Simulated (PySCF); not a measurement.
```xyz
3
charge 1, multiplicity 1
At    0.0000    0.0000   -0.1456
O     1.4697    0.0000    0.9692
O    -1.4697    0.0000    0.9692
```

Work out the structure from the coordinates.

It has 3 atoms: 1 astatine and 2 oxygen (AtO₂⁺). This geometry has C2v symmetry. Coordination: 1 At bent.

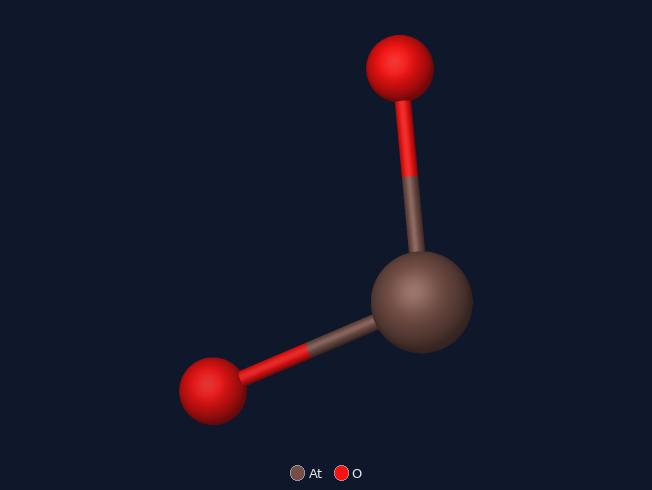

(Drawn from a calculation with PySCF.)

Time and hardware: the PySCF run behind this (3 atoms in its input) took 16 s on 4 threads (processor not recorded).
